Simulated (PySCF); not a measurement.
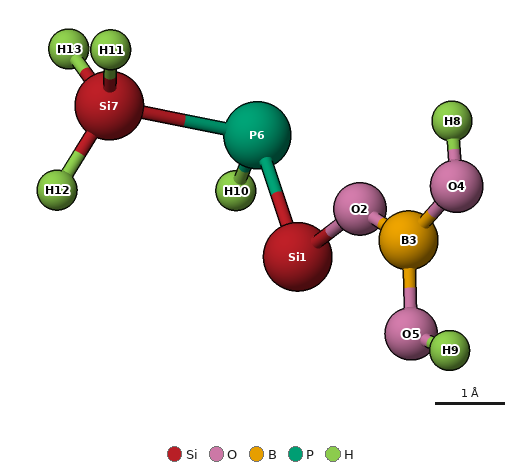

The structure as given in the input (ball-and-stick view, seen at a tilt; atoms are numbered from 1 in the order of the input). Bond lengths as drawn: B–O 1.33 to 1.38 Å, H–O 0.97 to 0.99 Å, H–P 1.38 Å, H–Si 1.46 to 1.49 Å, O–Si 1.65 Å and P–Si 2.25 to 2.28 Å.

Geometry relaxation of BSi₂PH₆O₃

- system: BSi₂PH₆O₃, multiplicity 3
- method: PBE0-D3(BJ)/def2-SVP geometry optimisation, gas phase (PySCF 2.14.0)

## Input
```
{"job": {"xc": "PBE0", "basis": "def2-SVP", "d3": "d3bj", "grid": 2, "kind": "geom", "shake": 0.01}, "charge": 0, "multiplicity": 3}
Si     1.158014     0.207825    -0.366623
O      0.483840     0.424767     1.123558
B      0.885641     0.220650     2.374775
O      0.146281     0.521509     3.448330
O      2.140453    -0.305597     2.584186
P     -0.401627     1.079792    -1.782773
Si    -1.438420    -0.697400    -2.694329
H     -0.723262     0.896036     3.221990
H      2.353741    -0.406241     3.540793
H      0.498443     1.206052    -2.816068
H     -2.448736    -1.140593    -1.706144
H     -0.497754    -1.772711    -2.988613
H     -2.146403    -0.251462    -3.931679
```

The first line tells a small driver script what to run in PySCF; the rest is the geometry in Å.

Hardware: 1 CPU thread, shared host.

Launched with:
```bash
OMP_NUM_THREADS=1 python <driver script> task.json out
```

## Output
```
step   0  E = -1173.46813308  max force = 0.034559
step   1  E = -1173.47572909  max force = 0.005729
step   2  E = -1173.47632527  max force = 0.002438
step   3  E = -1173.47703543  max force = 0.007559
step   4  E = -1173.47731595  max force = 0.003478
step   5  E = -1173.47740689  max force = 0.000988
step   6  E = -1173.47743212  max force = 0.000473
step   7  E = -1173.47745128  max force = 0.000572
step   8  E = -1173.47747545  max force = 0.000519
step   9  E = -1173.47748660  max force = 0.000545
step  10  E = -1173.47749465  max force = 0.000568
step  11  E = -1173.47747828  max force = 0.001254
step  12  E = -1173.47750348  max force = 0.000993
step  13  E = -1173.47753668  max force = 0.000334
step  14  E = -1173.47754848  max force = 0.000323
optimisation converged
```

## Trajectory as extended XYZ (Å, eV, eV/Å), 15 frames, from step=0 to step=14
```
13
Properties=species:S:1:pos:R:3:forces:R:3 step=0 energy=-31931.69435
Si    1.1580    0.2078   -0.3666   -0.2184  -0.0934  -0.9551
O     0.4838    0.4248    1.1236   -0.7818   0.3236  -0.3562
B     0.8856    0.2207    2.3748    1.7771  -0.6498   0.8882
O     0.1463    0.5215    3.4483   -1.4478   0.5494   0.7217
O     2.1404   -0.3056    2.5842    0.1149  -0.0937   0.9053
P    -0.4016    1.0798   -1.7828   -0.2813   0.1446   0.8475
Si   -1.4384   -0.6974   -2.6943   -0.2922   0.2657   0.1530
H    -0.7233    0.8960    3.2220    0.5458  -0.2281   0.1173
H     2.3537   -0.4062    3.5408   -0.3543   0.1571  -1.1442
H     0.4984    1.2061   -2.8161    0.7257   0.2878  -1.0276
H    -2.4487   -1.1406   -1.7061   -0.1400  -0.1416   0.1270
H    -0.4978   -1.7727   -2.9886    0.3423  -0.5349  -0.2082
H    -2.1464   -0.2515   -3.9317    0.0100   0.0131  -0.0685
13
Properties=species:S:1:pos:R:3:forces:R:3 step=1 energy=-31931.90105
Si    1.0082    0.2263   -0.3796   -0.1939  -0.0357   0.1044
O     0.4323    0.4494    1.1867    0.0590   0.0384  -0.1661
B     0.9088    0.2025    2.4439   -0.1925   0.1473  -0.0367
O     0.1559    0.5453    3.5301    0.2324  -0.1380   0.0682
O     2.1282   -0.3725    2.5985    0.0210  -0.0179  -0.2219
P    -0.4245    1.1617   -1.8667    0.0801  -0.0191   0.0275
Si   -1.4077   -0.7035   -2.7071   -0.0896   0.0617   0.0113
H    -0.6782    0.9447    3.2758   -0.1095   0.0579  -0.0725
H     2.3540   -0.4873    3.5208    0.0792  -0.0427   0.2946
H     0.5166    1.2928   -2.9330    0.0315   0.0566   0.0249
H    -2.4309   -1.1450   -1.7159    0.0140  -0.0113   0.0356
H    -0.4513   -1.8115   -2.9680    0.0696  -0.0679  -0.0476
H    -2.1009   -0.3203   -3.9780   -0.0014  -0.0292  -0.0217
13
Properties=species:S:1:pos:R:3:forces:R:3 step=2 energy=-31931.91727
Si    0.9323    0.1799   -0.3557   -0.1254  -0.0478   0.0365
O     0.4032    0.4698    1.2122   -0.0236   0.1004   0.0620
B     0.9044    0.2254    2.4610    0.0556  -0.0728  -0.0125
O     0.2207    0.6030    3.5789   -0.0432   0.0280  -0.0754
O     2.0990   -0.4120    2.5840    0.1053  -0.0375   0.0276
P    -0.4656    1.1423   -1.8498    0.0516  -0.0418  -0.0129
Si   -1.4030   -0.7201   -2.7542   -0.0137   0.0101   0.0078
H    -0.6048    1.0425    3.3544   -0.0203   0.0126   0.0058
H     2.3513   -0.5306    3.5056   -0.0258   0.0133  -0.0404
H     0.5006    1.3232   -2.8865    0.0060   0.0486   0.0123
H    -2.4208   -1.2112   -1.7795    0.0235   0.0000   0.0142
H    -0.4147   -1.8019   -3.0376    0.0057   0.0061  -0.0223
H    -2.0923   -0.3278   -4.0253    0.0041  -0.0192  -0.0028
13
Properties=species:S:1:pos:R:3:forces:R:3 step=3 energy=-31931.93660
Si    0.7193    0.0569   -0.2806    0.0223  -0.1057  -0.1503
O     0.3471    0.5070    1.2874    0.0459   0.0309   0.1046
B     0.9219    0.2493    2.5008    0.1347  -0.1707   0.0789
O     0.3653    0.7665    3.6300   -0.1750   0.1746   0.0631
O     2.0386   -0.5331    2.5827   -0.0522   0.0846   0.2731
P    -0.5910    1.0900   -1.7869   -0.0122  -0.0500  -0.0725
Si   -1.3859   -0.7558   -2.8564    0.1189  -0.0560   0.0149
H    -0.4119    1.3010    3.4199    0.1683  -0.1233   0.0625
H     2.3379   -0.6395    3.4992   -0.1543   0.0683  -0.3887
H     0.4252    1.4114   -2.7391   -0.0353   0.0269  -0.0308
H    -2.3750   -1.3835   -1.9304    0.0186   0.0182  -0.0227
H    -0.3104   -1.7459   -3.1953   -0.0922   0.0883   0.0312
H    -2.0707   -0.3417   -4.1237    0.0126   0.0139   0.0368
13
Properties=species:S:1:pos:R:3:forces:R:3 step=4 energy=-31931.94423
Si    0.6221    0.0118   -0.2495    0.0508  -0.0802  -0.0938
O     0.3161    0.5289    1.3149   -0.0778   0.0800   0.1521
B     0.9099    0.2586    2.5168    0.1788  -0.1052  -0.0215
O     0.4521    0.8298    3.6657   -0.1385   0.0996  -0.0475
O     1.9771   -0.5882    2.5602   -0.0274   0.0186   0.1001
P    -0.6466    1.0682   -1.7724   -0.0306  -0.0180  -0.0352
Si   -1.3659   -0.7726   -2.8930    0.0845  -0.0241   0.0236
H    -0.2957    1.4118    3.4893    0.0528  -0.0455   0.0427
H     2.3052   -0.6933    3.4608   -0.0245   0.0023  -0.1062
H     0.3795    1.4464   -2.6928   -0.0208   0.0135  -0.0343
H    -2.3435   -1.4502   -1.9931   -0.0064   0.0048  -0.0185
H    -0.2566   -1.7157   -3.2391   -0.0434   0.0304   0.0197
H    -2.0433   -0.3530   -4.1605    0.0024   0.0237   0.0188
13
Properties=species:S:1:pos:R:3:forces:R:3 step=5 energy=-31931.94670
Si    0.6284    0.0137   -0.2526    0.0184  -0.0250  -0.0176
O     0.3221    0.5332    1.3150   -0.0276   0.0508   0.0286
B     0.9152    0.2601    2.5170    0.0062  -0.0498  -0.0112
O     0.4511    0.8364    3.6620    0.0070   0.0072  -0.0155
O     1.9704   -0.5982    2.5635   -0.0062   0.0155  -0.0071
P    -0.6518    1.0671   -1.7724   -0.0034  -0.0072   0.0049
Si   -1.3602   -0.7759   -2.8876    0.0177   0.0029   0.0165
H    -0.2935    1.4190    3.4844   -0.0125   0.0072   0.0018
H     2.2965   -0.7084    3.4614    0.0202  -0.0116   0.0216
H     0.3606    1.4546   -2.7049   -0.0110   0.0101  -0.0127
H    -2.3380   -1.4578   -1.9922   -0.0093  -0.0025  -0.0075
H    -0.2512   -1.7128   -3.2358    0.0021  -0.0082   0.0024
H    -2.0395   -0.3483   -4.1504   -0.0016   0.0107  -0.0042
13
Properties=species:S:1:pos:R:3:forces:R:3 step=6 energy=-31931.94739
Si    0.6178    0.0078   -0.2479    0.0075   0.0003   0.0058
O     0.3205    0.5374    1.3198   -0.0084   0.0068  -0.0142
B     0.9155    0.2580    2.5197   -0.0074   0.0243  -0.0034
O     0.4651    0.8512    3.6618    0.0215  -0.0234   0.0087
O     1.9607   -0.6118    2.5656   -0.0028  -0.0067  -0.0119
P    -0.6667    1.0614   -1.7650    0.0036  -0.0072   0.0199
Si   -1.3553   -0.7801   -2.8912   -0.0072   0.0068  -0.0003
H    -0.2729    1.4418    3.4841   -0.0131   0.0081  -0.0079
H     2.2930   -0.7231    3.4613    0.0067  -0.0029   0.0158
H     0.3388    1.4665   -2.6980   -0.0059   0.0059  -0.0050
H    -2.3369   -1.4737   -2.0090   -0.0052  -0.0020  -0.0040
H    -0.2402   -1.7090   -3.2396    0.0074  -0.0113   0.0009
H    -2.0292   -0.3437   -4.1542    0.0032   0.0012  -0.0043
13
Properties=species:S:1:pos:R:3:forces:R:3 step=7 energy=-31931.94791
Si    0.6056    0.0062   -0.2414    0.0010   0.0141   0.0131
O     0.3208    0.5495    1.3249    0.0091  -0.0048  -0.0287
B     0.9180    0.2615    2.5218   -0.0294   0.0253   0.0057
O     0.4860    0.8676    3.6642    0.0206  -0.0181   0.0122
O     1.9440   -0.6309    2.5648    0.0072  -0.0098  -0.0154
P    -0.6878    1.0542   -1.7548    0.0050  -0.0093   0.0228
Si   -1.3496   -0.7867   -2.8965   -0.0166   0.0056  -0.0124
H    -0.2417    1.4718    3.4886   -0.0048   0.0030  -0.0077
H     2.2801   -0.7484    3.4583   -0.0002   0.0026   0.0118
H     0.3098    1.4817   -2.6868   -0.0025   0.0027  -0.0015
H    -2.3360   -1.4950   -2.0314   -0.0017  -0.0005  -0.0003
H    -0.2247   -1.7055   -3.2414    0.0052  -0.0070   0.0026
H    -2.0141   -0.3436   -4.1624    0.0071  -0.0038  -0.0019
13
Properties=species:S:1:pos:R:3:forces:R:3 step=8 energy=-31931.94857
Si    0.5911    0.0147   -0.2320   -0.0095   0.0256   0.0130
O     0.3265    0.5790    1.3314    0.0248  -0.0162  -0.0263
B     0.9210    0.2680    2.5242   -0.0267   0.0184   0.0106
O     0.5272    0.8954    3.6688    0.0038  -0.0057   0.0063
O     1.9067   -0.6693    2.5604    0.0118  -0.0126  -0.0105
P    -0.7302    1.0407   -1.7351    0.0052  -0.0114   0.0141
Si   -1.3390   -0.8006   -2.9042   -0.0196   0.0006  -0.0193
H    -0.1761    1.5294    3.4975    0.0056  -0.0032  -0.0020
H     2.2461   -0.8014    3.4509   -0.0087   0.0091  -0.0002
H     0.2482    1.5111   -2.6675    0.0011  -0.0009   0.0043
H    -2.3351   -1.5347   -2.0723    0.0037   0.0024   0.0056
H    -0.1946   -1.7009   -3.2360   -0.0002   0.0017   0.0048
H    -1.9814   -0.3489   -4.1785    0.0087  -0.0078  -0.0004
13
Properties=species:S:1:pos:R:3:forces:R:3 step=9 energy=-31931.94887
Si    0.5914    0.0343   -0.2314   -0.0124   0.0186   0.0046
O     0.3375    0.6063    1.3309    0.0280  -0.0090  -0.0128
B     0.9223    0.2727    2.5224   -0.0180  -0.0017   0.0097
O     0.5524    0.9090    3.6699   -0.0072   0.0056  -0.0003
O     1.8756   -0.6982    2.5543    0.0093  -0.0054  -0.0015
P    -0.7580    1.0351   -1.7246    0.0015  -0.0073   0.0017
Si   -1.3317   -0.8112   -2.9039   -0.0106  -0.0034  -0.0128
H    -0.1294    1.5670    3.5016    0.0093  -0.0060   0.0026
H     2.2108   -0.8444    3.4443   -0.0083   0.0082  -0.0070
H     0.2039    1.5322   -2.6608    0.0018  -0.0015   0.0053
H    -2.3303   -1.5592   -2.0874    0.0045   0.0036   0.0065
H    -0.1732   -1.6987   -3.2223   -0.0033   0.0051   0.0039
H    -1.9610   -0.3625   -4.1854    0.0054  -0.0068   0.0004
13
Properties=species:S:1:pos:R:3:forces:R:3 step=10 energy=-31931.94909
Si    0.6050    0.0762   -0.2394   -0.0113   0.0004  -0.0072
O     0.3623    0.6505    1.3234    0.0261   0.0092   0.0085
B     0.9225    0.2783    2.5151   -0.0024  -0.0292   0.0040
O     0.5780    0.9190    3.6678   -0.0154   0.0152  -0.0071
O     1.8282   -0.7379    2.5417    0.0009   0.0081   0.0104
P    -0.7887    1.0347   -1.7170   -0.0063   0.0020  -0.0148
Si   -1.3214   -0.8260   -2.8940    0.0072  -0.0066   0.0028
H    -0.0699    1.6113    3.5033    0.0075  -0.0054   0.0059
H     2.1493   -0.9074    3.4329   -0.0031   0.0022  -0.0110
H     0.1475    1.5606   -2.6636    0.0017  -0.0015   0.0041
H    -2.3159   -1.5862   -2.0838    0.0025   0.0032   0.0043
H    -0.1451   -1.6966   -3.1935   -0.0050   0.0055  -0.0002
H    -1.9413   -0.3940   -4.1854   -0.0024  -0.0031   0.0003
13
Properties=species:S:1:pos:R:3:forces:R:3 step=11 energy=-31931.94865
Si    0.6360    0.1531   -0.2602   -0.0061  -0.0216  -0.0181
O     0.4175    0.7294    1.3047    0.0217   0.0286   0.0297
B     0.9214    0.2874    2.4978    0.0121  -0.0645  -0.0018
O     0.6145    0.9317    3.6588   -0.0172   0.0212  -0.0118
O     1.7359   -0.8040    2.5168   -0.0101   0.0342   0.0247
P    -0.8326    1.0382   -1.7075   -0.0192   0.0167  -0.0337
Si   -1.3011   -0.8508   -2.8681    0.0295  -0.0074   0.0231
H     0.0330    1.6817    3.4997    0.0011  -0.0012   0.0065
H     2.0238   -1.0157    3.4103    0.0040  -0.0079  -0.0118
H     0.0557    1.6063   -2.6755    0.0038  -0.0032   0.0008
H    -2.2761   -1.6306   -2.0530   -0.0012   0.0002  -0.0012
H    -0.0962   -1.6887   -3.1458   -0.0047   0.0032  -0.0069
H    -1.9214   -0.4552   -4.1704   -0.0137   0.0018   0.0003
13
Properties=species:S:1:pos:R:3:forces:R:3 step=12 energy=-31931.94933
Si    0.6524    0.1669   -0.2708   -0.0021  -0.0265  -0.0140
O     0.4261    0.7311    1.2971    0.0125   0.0326   0.0260
B     0.9191    0.2855    2.4933    0.0133  -0.0510  -0.0063
O     0.5901    0.9187    3.6544   -0.0124   0.0166  -0.0079
O     1.7454   -0.7965    2.5158   -0.0098   0.0245   0.0184
P    -0.8148    1.0510   -1.7214   -0.0177   0.0114  -0.0279
Si   -1.3026   -0.8491   -2.8567    0.0294  -0.0029   0.0245
H     0.0035    1.6640    3.4930   -0.0032   0.0024   0.0042
H     2.0239   -1.0107    3.4116    0.0056  -0.0095  -0.0069
H     0.0783    1.6001   -2.6956    0.0022  -0.0019  -0.0006
H    -2.2682   -1.6153   -2.0179   -0.0021  -0.0013  -0.0031
H    -0.1031   -1.6928   -3.1393   -0.0026   0.0012  -0.0073
H    -1.9398   -0.4703   -4.1560   -0.0132   0.0043   0.0006
13
Properties=species:S:1:pos:R:3:forces:R:3 step=13 energy=-31931.95024
Si    0.6765    0.1969   -0.2910    0.0116  -0.0163   0.0000
O     0.4654    0.7603    1.2794   -0.0018   0.0158  -0.0021
B     0.9160    0.2881    2.4825   -0.0028  -0.0053  -0.0030
O     0.5712    0.9195    3.6402    0.0040  -0.0031   0.0015
O     1.7154   -0.8125    2.5156   -0.0039   0.0076  -0.0004
P    -0.8073    1.0652   -1.7365   -0.0172   0.0067  -0.0054
Si   -1.2926   -0.8575   -2.8337    0.0151   0.0027   0.0164
H     0.0074    1.6803    3.4709   -0.0078   0.0071  -0.0023
H     1.9652   -1.0433    3.4155    0.0048  -0.0083   0.0057
H     0.0757    1.6076   -2.7231    0.0061  -0.0046  -0.0030
H    -2.2191   -1.6248   -1.9531   -0.0032  -0.0056  -0.0053
H    -0.0874   -1.6840   -3.1397    0.0038  -0.0036  -0.0048
H    -1.9760   -0.5133   -4.1194   -0.0086   0.0069   0.0027
13
Properties=species:S:1:pos:R:3:forces:R:3 step=14 energy=-31931.95056
Si    0.6975    0.2108   -0.3026    0.0078  -0.0034   0.0103
O     0.4895    0.7754    1.2678   -0.0037   0.0050  -0.0129
B     0.9136    0.2919    2.4763   -0.0079   0.0166   0.0012
O     0.5553    0.9235    3.6301    0.0061  -0.0095   0.0033
O     1.6999   -0.8173    2.5186    0.0024  -0.0059  -0.0088
P    -0.8000    1.0692   -1.7419   -0.0034   0.0014   0.0047
Si   -1.2859   -0.8636   -2.8195   -0.0031   0.0021   0.0018
H     0.0018    1.6903    3.4537   -0.0043   0.0042  -0.0040
H     1.9317   -1.0570    3.4208    0.0003  -0.0014   0.0082
H     0.0755    1.6059   -2.7383    0.0036  -0.0045  -0.0009
H    -2.1885   -1.6359   -1.9184    0.0005  -0.0048  -0.0029
H    -0.0795   -1.6798   -3.1475    0.0035  -0.0017  -0.0016
H    -2.0004   -0.5310   -4.0917   -0.0018   0.0019   0.0015
```

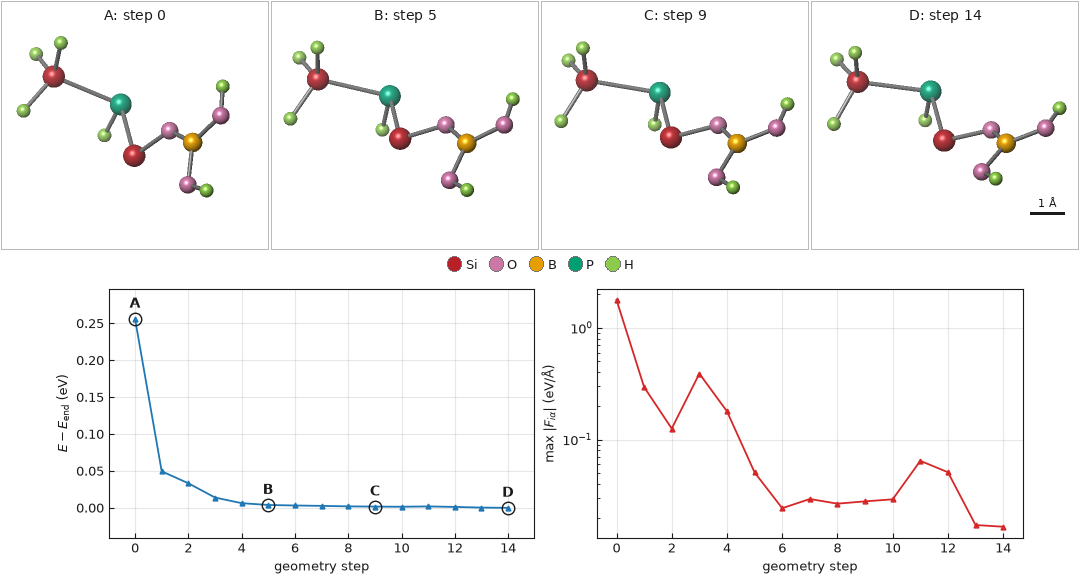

Frames of the relaxation (ball-and-stick view, seen at a tilt) above the curves, on which the letters mark them (steps are counted from 0).

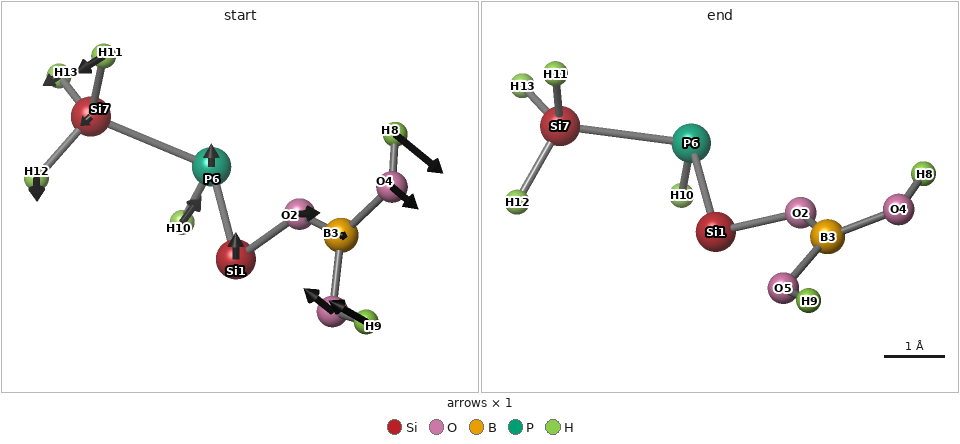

Before (left) and after (right) the relaxation, at one scale (ball-and-stick view, seen at a tilt). The black arrows give the displacements, at true length. The largest move after the best rigid fit is that of H8, 1.10 Å. Largest moves by element: H 1.10 Å, O 0.69 Å, Si 0.46 Å, P 0.40 Å, B 0.12 Å. Among the contacts that change: P6–H10 1.376 → 1.431 Å, O2–B3 1.330 → 1.369 Å, Si7–H12 1.459 → 1.493 Å, Si1–P6 2.280 → 2.247 Å. Among the angles that change: O2–Si1–P6 103.4° → 112.8°, Si1–P6–Si7 105.4° → 97.0°, Si1–P6–H10 93.1° → 100.5°. After 14 geometry steps the energy has fallen by 0.256 eV. The largest force component goes from 1.8 to 0.017 eV/Å. (Atoms are counted from 1 in the order of the input.)

## Results in brief

```csv
quantity,value
outcome,converged
total energy,−1173.477548 hartree
⟨S²⟩,2.006
dipole moment,0.29 D
point group,C1
wall time,5.8 min
peak memory,0.8 GiB
```

Hardware: one thread of Arm Neoverse V1. The machine was shared with other jobs.
